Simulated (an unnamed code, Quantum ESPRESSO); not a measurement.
# honeycomb BP, 3 layers, AB stacking: response to a perpendicular field, part 6 of 6

Aim: how honeycomb BP, 3 layers, AB stacking screens a field along its normal, and what the field does to its bands.

Quantum ESPRESSO 7.5; plane-wave DFT, PBEsol, GBRV ultrasoft pseudopotentials; geometry and cross-check by the unnamed code with PAW datasets.

So far. Step 14 (Valence density): The density integrates to 24.000 electrons, as the 24 of the input ask. Step 19 (The same in the unnamed code: field 0.1 V/Å): At 0.1 V/Å the unnamed code's dipole is 0.0427 e Å against 0.0429 from pw.x, under another functional.

### Step 22. Ground state, with degauss = 0.05, mixing_beta = 0.5 and electron_maxstep = 100

A sensitivity test on the input.

Level of this step: plane-wave DFT, PBEsol, GBRV ultrasoft pseudopotentials (Quantum ESPRESSO 7.5).

The input, f1.w0.in:

```
&control
  prefix = 'f1.w0'
  outdir = './out'
  pseudo_dir = './pseudo'
  calculation = 'scf'
  tprnfor = .true.
  tefield = .true.
  dipfield = .true.
/
&system
  ibrav = 0
  nat = 6
  ntyp = 2
  ecutwfc = 40
  ecutrho = 200
  occupations = 'smearing'
  smearing = 'fd'
  degauss = 0.05
  edir = 3
  emaxpos = 0.97
  eopreg = 0.04
  eamp = 0.00194469
/
&electrons
  conv_thr = 1e-09
  mixing_beta = 0.5
  electron_maxstep = 100
  mixing_mode = 'plain'
/
ATOMIC_SPECIES
  P   30.9738  p_pbesol_v1.5.uspp.F.UPF
  B   10.8100  b_pbesol_v1.4.uspp.F.UPF
CELL_PARAMETERS angstrom
  3.20152549905800 -0.00000000000000 -0.00000000000000
  -1.60076274952900 2.77260241304788 -0.00000000000000
  -0.00000000000000 -0.00000000000000 23.60000000000000
ATOMIC_POSITIONS crystal
  P   0.666666666667 0.333333333333 0.351918503283
  B   0.333333333333 0.666666666667 0.350950696106
  P   -0.000000000000 -0.000000000000 0.500016022310
  B   0.666666666667 0.333333333333 0.500016080763
  P   0.666666666667 0.333333333333 0.648065616959
  B   0.333333333333 0.666666666667 0.649033080579
K_POINTS automatic
  12 12 1 0 0 0
```

On the command line:

```sh
$ OMP_NUM_THREADS=1 mpirun -n 4 pw.x -nk 4 -in f1.w0.in > f1.w0.out
```

What it wrote:

```text
[banner, memory and clock lines left out]
Program PWSCF v.7.5 starts
[citation notice left out]

[...]
bravais-lattice index     =            0
     lattice parameter (alat)  =       6.0500  a.u.
     unit-cell volume          =    1413.6867 (a.u.)^3
     number of atoms/cell      =            6
     number of atomic types    =            2
     number of electrons       =        24.00
     number of Kohn-Sham states=           16
     kinetic-energy cutoff     =      40.0000  Ry
     charge density cutoff     =     200.0000  Ry
     scf convergence threshold =      1.0E-09
     mixing beta               =       0.5000
     number of iterations used =            8  plain     mixing
     Exchange-correlation= SLA  PW   PSX  PSC
                           (   1   4  10   8   0   0   0)

[...]
PseudoPot. # 1 for P  read from file:
     ./pseudo/p_pbesol_v1.5.uspp.F.UPF
     Pseudo is Ultrasoft + core correction, Zval =  5.0
     Generated by new atomic code, or converted to UPF format
     Using radial grid of  903 points,  6 beta functions with:
                l(1) =   0
                l(2) =   0
                l(3) =   1
                l(4) =   1
                l(5) =   2
                l(6) =   2
     Q(r) pseudized with  8 coefficients,  rinner =    1.300   1.300   1.300
                                                       1.300   1.300

     PseudoPot. # 2 for B  read from file:
     ./pseudo/b_pbesol_v1.4.uspp.F.UPF
     Pseudo is Ultrasoft + core correction, Zval =  3.0
     Generated by new atomic code, or converted to UPF format
     Using radial grid of  781 points,  4 beta functions with:
                l(1) =   0
                l(2) =   0
                l(3) =   1
                l(4) =   1
     Q(r) pseudized with  8 coefficients,  rinner =    1.100   1.100   1.100

     atomic species   valence    mass     pseudopotential
     P                 5.00    30.97380     P ( 1.00)
     B                 3.00    10.81000     B ( 1.00)

     No symmetry found

[...]
number of k points=    74  Fermi-Dirac smearing, width (Ry)=  0.0500
[...]
Dense  grid:    67659 G-vectors     FFT dimensions: (  27,  27, 216)

     Smooth grid:    48251 G-vectors     FFT dimensions: (  25,  25, 180)

     Initial potential from superposition of free atoms

     starting charge      23.9987, renormalised to      24.0000

     negative rho (up, down):  6.886E-05 0.000E+00

     Adding external electric field

     Computed dipole along edir(3) :
        Dipole               -0.0000 Ry au,         -0.0000 Debye
        Dipole field         -0.0000 Ry au,

        E field amplitude [Ha a.u.]:  1.9447E-03
        Potential amp.        0.1665 Ry
        Total length         42.8136 bohr

     Starting wfcs are   24 randomized atomic wfcs

     Self-consistent Calculation

     iteration #  1     ecut=    40.00 Ry     beta= 0.50
     Davidson diagonalization with overlap
     ethr =  1.00E-02,  avg # of iterations =  3.1

     negative rho (up, down):  7.996E-05 0.000E+00

     Adding external electric field

     Computed dipole along edir(3) :
        Dipole                0.9869 Ry au,          2.5084 Debye
        Dipole field          0.0088 Ry au,

        E field amplitude [Ha a.u.]:  1.9447E-03
        Potential amp.       -0.5846 Ry
        Total length         42.8136 bohr

     total energy              =     -65.39807042 Ry
     estimated scf accuracy    <       0.59308275 Ry

     iteration #  2     ecut=    40.00 Ry     beta= 0.50
[...]
negative rho (up, down):  6.845E-05 0.000E+00

[...]
Dipole               -0.1632 Ry au,         -0.4149 Debye
[...]
E field amplitude [Ha a.u.]:  1.9447E-03
[...]
total energy              =     -63.98988346 Ry
     estimated scf accuracy    <      42.82397114 Ry

     iteration #  3     ecut=    40.00 Ry     beta= 0.50
[...]
c_bands:  2 eigenvalues not converged
[...]
negative rho (up, down):  1.834E-05 0.000E+00

[...]
Dipole               -0.0343 Ry au,         -0.0871 Debye
[...]
E field amplitude [Ha a.u.]:  1.9447E-03
[...]
total energy              =     -65.53107008 Ry
     estimated scf accuracy    <       0.97962974 Ry

     iteration #  4     ecut=    40.00 Ry     beta= 0.50
[...]
negative rho (up, down):  2.308E-05 0.000E+00

[...]
Dipole                0.0565 Ry au,          0.1435 Debye
[...]
E field amplitude [Ha a.u.]:  1.9447E-03
[...]
total energy              =     -65.53526145 Ry
     estimated scf accuracy    <       0.15591677 Ry

     iteration #  5     ecut=    40.00 Ry     beta= 0.50
[...]
negative rho (up, down):  2.676E-05 0.000E+00

[...]
Dipole                0.0624 Ry au,          0.1587 Debye
[...]
E field amplitude [Ha a.u.]:  1.9447E-03
[...]
total energy              =     -65.53869172 Ry
     estimated scf accuracy    <       0.01377378 Ry

     iteration #  6     ecut=    40.00 Ry     beta= 0.50
[...]
negative rho (up, down):  3.866E-05 0.000E+00

[...]
Dipole                0.0657 Ry au,          0.1670 Debye
[...]
E field amplitude [Ha a.u.]:  1.9447E-03
[...]
total energy              =     -65.53956370 Ry
     estimated scf accuracy    <       0.00470314 Ry

[...]
iteration # 12     ecut=    40.00 Ry     beta= 0.50
[...]
negative rho (up, down):  1.313E-04 0.000E+00

[...]
Dipole                0.0905 Ry au,          0.2301 Debye
[...]
E field amplitude [Ha a.u.]:  1.9447E-03
[...]
total energy              =     -65.53997641 Ry
     estimated scf accuracy    <       0.00000005 Ry

     iteration # 13     ecut=    40.00 Ry     beta= 0.50
[...]
negative rho (up, down):  1.314E-04 0.000E+00

[...]
Dipole                0.0905 Ry au,          0.2300 Debye
[...]
E field amplitude [Ha a.u.]:  1.9447E-03
[...]
total energy              =     -65.53997644 Ry
     estimated scf accuracy    <          3.3E-09 Ry

     iteration # 14     ecut=    40.00 Ry     beta= 0.50
[...]
negative rho (up, down):  1.315E-04 0.000E+00

[...]
Dipole                0.0905 Ry au,          0.2300 Debye
[...]
E field amplitude [Ha a.u.]:  1.9447E-03
[...]
total energy              =     -65.53997646 Ry
     estimated scf accuracy    <          1.2E-09 Ry

     iteration # 15     ecut=    40.00 Ry     beta= 0.50
[...]
negative rho (up, down):  1.316E-04 0.000E+00

[...]
Dipole                0.0904 Ry au,          0.2297 Debye
[...]
E field amplitude [Ha a.u.]:  1.9447E-03
[...]
End of self-consistent calculation

          k = 0.0000 0.0000 0.0000 (  5945 PWs)   bands (ev):

   -14.4447 -14.2466 -14.0513  -5.7294  -4.7480  -3.5797  -2.1641  -2.1641
    -2.1220  -2.1220  -2.0965  -2.0965   3.3601   3.9295   4.0786   4.0823

          k = 0.0000 0.0962 0.0000 (  5995 PWs)   bands (ev):

   -14.3371 -14.1401 -13.9460  -5.6102  -4.6331  -3.4701  -2.7222  -2.6611
    -2.6167  -2.3859  -2.3308  -2.2925   3.4687   3.8291   3.8751   4.0189

[...]
the Fermi energy is    -0.0804 ev

!    total energy              =     -65.53997646 Ry
     estimated scf accuracy    <          1.7E-10 Ry
     smearing contrib. (-TS)   =      -0.13100563 Ry
     internal energy E=F+TS    =     -65.40897083 Ry

     The total energy is F=E-TS. E is the sum of the following terms:
     one-electron contribution =    -553.89233634 Ry
     hartree contribution      =     282.43887025 Ry
     xc contribution           =     -26.34918761 Ry
     ewald contribution        =     232.39396180 Ry
     electric field correction =      -0.00027893 Ry

     convergence has been achieved in  15 iterations

     negative rho (up, down):  1.316E-04 0.000E+00

     Forces acting on atoms (cartesian axes, Ry/au):

     atom    1 type  1   force =    -0.00000067   -0.00000059   -0.00015715
     atom    2 type  2   force =     0.00000065    0.00000052    0.00006425
     atom    3 type  1   force =     0.00000111    0.00000003   -0.00003696
     atom    4 type  2   force =    -0.00000108    0.00000001    0.00001818
     atom    5 type  1   force =     0.00000057   -0.00000017    0.00030358
     atom    6 type  2   force =    -0.00000059    0.00000020   -0.00019192

     Total force =     0.000399     Total SCF correction =     0.000034

[...]
```

The changed values were drawn from a wide range, not chosen for quality; the comparison shows what they did here together.

Beside the run it was changed from:

| quantity | this run | unchanged run | difference |
| --- | --- | --- | --- |
| dipole along the normal (e·Å) | 0.04782 | 0.04293 | 0.0049 |
| free energy (eV) | -891.7168 | -891.0979 | -0.62 |
| SCF iterations | 15 | 10 |  |

The free energy moves by -1e+02 meV an atom.

This run starts from superposed atoms, the unchanged one from a saved density, so their iteration counts don't compare.

The free energy holds the smearing's entropy term, so it moves with degauss by construction.

The physical values in this table move by up to 11 %.

### Step 23. Self-consistent run, with no tefield

Another try, with an input changed as a hurried user might.

The input, f1.bad.in:

```
&control
  prefix = 'f1.bad'
  outdir = './out'
  pseudo_dir = './pseudo'
  calculation = 'scf'
  tprnfor = .true.
  dipfield = .true.
/
&system
  ibrav = 0
  nat = 6
  ntyp = 2
  ecutwfc = 40
  ecutrho = 200
  occupations = 'smearing'
  smearing = 'fd'
  degauss = 0.004
  edir = 3
  emaxpos = 0.97
  eopreg = 0.04
  eamp = 0.00194469
/
&electrons
  conv_thr = 1e-09
  mixing_beta = 0.4
  electron_maxstep = 75
  mixing_mode = 'plain'
/
ATOMIC_SPECIES
  P   30.9738  p_pbesol_v1.5.uspp.F.UPF
  B   10.8100  b_pbesol_v1.4.uspp.F.UPF
CELL_PARAMETERS angstrom
  3.20152549905800 -0.00000000000000 -0.00000000000000
  -1.60076274952900 2.77260241304788 -0.00000000000000
  -0.00000000000000 -0.00000000000000 23.60000000000000
ATOMIC_POSITIONS crystal
  P   0.666666666667 0.333333333333 0.351918503283
  B   0.333333333333 0.666666666667 0.350950696106
  P   -0.000000000000 -0.000000000000 0.500016022310
  B   0.666666666667 0.333333333333 0.500016080763
  P   0.666666666667 0.333333333333 0.648065616959
  B   0.333333333333 0.666666666667 0.649033080579
K_POINTS automatic
  12 12 1 0 0 0
```

On the command line:

```sh
$ OMP_NUM_THREADS=1 mpirun -n 4 pw.x -nk 4 -in f1.bad.in > f1.bad.out
```

What it wrote:

```text
[banner, memory and clock lines left out]
Program PWSCF v.7.5 starts
[citation notice left out]

[...]
Message from routine setup:
[...]
bravais-lattice index     =            0
     lattice parameter (alat)  =       6.0500  a.u.
     unit-cell volume          =    1413.6867 (a.u.)^3
     number of atoms/cell      =            6
     number of atomic types    =            2
     number of electrons       =        24.00
     number of Kohn-Sham states=           16
     kinetic-energy cutoff     =      40.0000  Ry
     charge density cutoff     =     200.0000  Ry
     scf convergence threshold =      1.0E-09
     mixing beta               =       0.4000
     number of iterations used =            8  plain     mixing
     Exchange-correlation= SLA  PW   PSX  PSC
                           (   1   4  10   8   0   0   0)

[...]
PseudoPot. # 1 for P  read from file:
     ./pseudo/p_pbesol_v1.5.uspp.F.UPF
     Pseudo is Ultrasoft + core correction, Zval =  5.0
     Generated by new atomic code, or converted to UPF format
     Using radial grid of  903 points,  6 beta functions with:
                l(1) =   0
                l(2) =   0
                l(3) =   1
                l(4) =   1
                l(5) =   2
                l(6) =   2
     Q(r) pseudized with  8 coefficients,  rinner =    1.300   1.300   1.300
                                                       1.300   1.300

     PseudoPot. # 2 for B  read from file:
     ./pseudo/b_pbesol_v1.4.uspp.F.UPF
     Pseudo is Ultrasoft + core correction, Zval =  3.0
     Generated by new atomic code, or converted to UPF format
     Using radial grid of  781 points,  4 beta functions with:
                l(1) =   0
                l(2) =   0
                l(3) =   1
                l(4) =   1
     Q(r) pseudized with  8 coefficients,  rinner =    1.100   1.100   1.100

     atomic species   valence    mass     pseudopotential
     P                 5.00    30.97380     P ( 1.00)
     B                 3.00    10.81000     B ( 1.00)

      6 Sym. Ops. (no inversion) found

[...]
number of k points=    19  Fermi-Dirac smearing, width (Ry)=  0.0040
[...]
Dense  grid:    67659 G-vectors     FFT dimensions: (  27,  27, 216)

     Smooth grid:    48251 G-vectors     FFT dimensions: (  25,  25, 180)

     Initial potential from superposition of free atoms

     starting charge      23.9987, renormalised to      24.0000

     negative rho (up, down):  6.886E-05 0.000E+00
     Starting wfcs are   24 randomized atomic wfcs

     Self-consistent Calculation

     iteration #  1     ecut=    40.00 Ry     beta= 0.40
     Davidson diagonalization with overlap
     ethr =  1.00E-02,  avg # of iterations =  3.4

     negative rho (up, down):  7.686E-05 0.000E+00

     total energy              =     -65.45560327 Ry
     estimated scf accuracy    <       0.49391816 Ry

     iteration #  2     ecut=    40.00 Ry     beta= 0.40
[...]
negative rho (up, down):  1.022E-04 0.000E+00

[...]
total energy              =     -65.48798719 Ry
     estimated scf accuracy    <       0.06360753 Ry

     iteration #  3     ecut=    40.00 Ry     beta= 0.40
[...]
negative rho (up, down):  1.413E-04 0.000E+00

[...]
total energy              =     -65.49237877 Ry
     estimated scf accuracy    <       0.01053950 Ry

     iteration #  4     ecut=    40.00 Ry     beta= 0.40
[...]
negative rho (up, down):  1.544E-04 0.000E+00

[...]
total energy              =     -65.49398273 Ry
     estimated scf accuracy    <       0.00148984 Ry

     iteration #  5     ecut=    40.00 Ry     beta= 0.40
[...]
negative rho (up, down):  1.684E-04 0.000E+00

[...]
total energy              =     -65.49419220 Ry
     estimated scf accuracy    <       0.00020008 Ry

     iteration #  6     ecut=    40.00 Ry     beta= 0.40
[...]
negative rho (up, down):  1.718E-04 0.000E+00

[...]
total energy              =     -65.49432363 Ry
     estimated scf accuracy    <       0.00005052 Ry

     iteration #  7     ecut=    40.00 Ry     beta= 0.40
[...]
negative rho (up, down):  1.738E-04 0.000E+00

[...]
total energy              =     -65.49433024 Ry
     estimated scf accuracy    <       0.00000179 Ry

     iteration #  8     ecut=    40.00 Ry     beta= 0.40
[...]
negative rho (up, down):  1.750E-04 0.000E+00

[...]
total energy              =     -65.49433220 Ry
     estimated scf accuracy    <       0.00000051 Ry

     iteration #  9     ecut=    40.00 Ry     beta= 0.40
[...]
negative rho (up, down):  1.758E-04 0.000E+00

[...]
total energy              =     -65.49433221 Ry
     estimated scf accuracy    <       0.00000011 Ry

     iteration # 10     ecut=    40.00 Ry     beta= 0.40
[...]
negative rho (up, down):  1.762E-04 0.000E+00

[...]
total energy              =     -65.49433223 Ry
     estimated scf accuracy    <       0.00000016 Ry

     iteration # 11     ecut=    40.00 Ry     beta= 0.40
[...]
negative rho (up, down):  1.767E-04 0.000E+00

[...]
End of self-consistent calculation

          k = 0.0000 0.0000 0.0000 (  5945 PWs)   bands (ev):

   -14.3950 -14.2576 -13.9860  -5.6803  -4.7561  -3.5328  -2.1502  -2.1502
    -2.1422  -2.1422  -2.0162  -2.0162   3.3947   3.9315   4.1051   4.1097

          k = 0.0000 0.0962 0.0000 (  5995 PWs)   bands (ev):

   -14.2873 -14.1511 -13.8805  -5.5610  -4.6411  -3.4230  -2.7000  -2.6810
    -2.5432  -2.3661  -2.3510  -2.2172   3.5004   3.8595   3.8778   4.1006

[...]
the Fermi energy is    -0.1064 ev

!    total energy              =     -65.49433225 Ry
     estimated scf accuracy    <          9.2E-10 Ry
     smearing contrib. (-TS)   =      -0.00000349 Ry
     internal energy E=F+TS    =     -65.49432877 Ry

     The total energy is F=E-TS. E is the sum of the following terms:
     one-electron contribution =    -554.04700105 Ry
     hartree contribution      =     282.51920900 Ry
     xc contribution           =     -26.36049852 Ry
     ewald contribution        =     232.39396180 Ry

     convergence has been achieved in  11 iterations

     negative rho (up, down):  1.767E-04 0.000E+00

     Forces acting on atoms (cartesian axes, Ry/au):

     atom    1 type  1   force =     0.00000000    0.00000000   -0.00126066
     atom    2 type  2   force =     0.00000000   -0.00000000   -0.00060357
     atom    3 type  1   force =     0.00000000    0.00000000   -0.00001764
     atom    4 type  2   force =     0.00000000    0.00000000   -0.00000158
     atom    5 type  1   force =     0.00000000    0.00000000    0.00126652
     atom    6 type  2   force =     0.00000000    0.00000000    0.00061692

     Total force =     0.001985     Total SCF correction =     0.000028

[...]
```

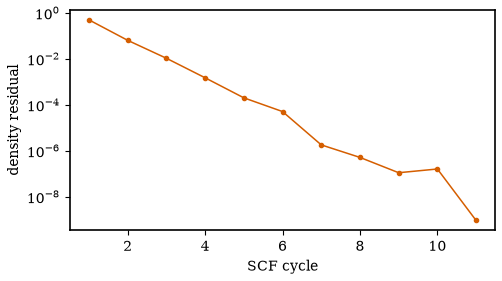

Residual by cycle in this run.

The setting was moved on purpose (tefield left out, which switches off the field and the dipole correction alike), yet the run converged, and its energy lies within 1 meV an atom of the base run's, at the same geometry.

Beside the run it was changed from:

| quantity | this run | unchanged run | difference |
| --- | --- | --- | --- |
| free energy (eV) | -891.0958 | -891.0979 | 0.0021 |
| SCF iterations | 11 | 10 |  |

The free energy moves by +0.36 meV an atom.

This run starts from superposed atoms, the unchanged one from a saved density, so their iteration counts don't compare.

### Step 24. Worked from the printed numbers

α = Δp/E = (0.04293 − (0.00000)) e Å / 0.1 V/Å = 0.4293 e Å²/V; times e/(4πε₀) = 14.40 V Å this is 6.182 Å³. With A = 8.877 Å², 4πα/A = 8.751 Å.

### Step 25. Results

```yaml
polarisability_along_the_normal_a_cell: 6.18 Å³
sheet_polarisability_4pi_alpha_a: 8.75 Å
dipole_without_a_field: 0 e·Å
kohn_sham_ionisation_potential_upper_face: 5.15 eV
gap_along_the_path_at_0_v_a: 0.70 eV
gap_along_the_path_at_0p2_v_a: 0.63 eV
gap_along_the_path_at_minus_0p2_v_a: 0.63 eV
```

What this shows: The sheet answers a field with a polarisability of 6.18 Å³ a cell, or 4πα/A = 8.75 Å (PBEsol, GBRV ultrasoft). In pw.x the dipole follows the field linearly over the range tried. A perfect conductor 8.75 Å thick would screen alike; the outer atoms lie 7.03 Å apart. At 0.1 V/Å the sheet takes 0.875 eV off the potential drop. At 0.2 V/Å the gap along the path goes from 0.70 to 0.63 eV. Quantum ESPRESSO and the unnamed code give 6.182 and 6.149 Å³ for the polarisability (pw.x from 0 and 0.1 V/Å, the unnamed code from ±0.1 V/Å, under PBE), which agree. The ions stay at their zero-field places, so this is the electrons' response alone. Semilocal gaps are too small, and in strong fields empty levels can belong to the vacuum.

[Logs are printed without paths, hosts, clocks, repeated set-up lines and the standing remarks that a program may print on its own settings, such as how far it seeks lower states.]

[Hosts, paths, dates, database ids (printed as entryN), source tags and the programs' standing remarks are cut or masked in the printed files.]

[Maps of the electrostatic potential energy from the unnamed code leave out the sawtooth potential of an applied field or a dipole correction, so their vacuum need not be flat; planar profiles and work functions include it.]
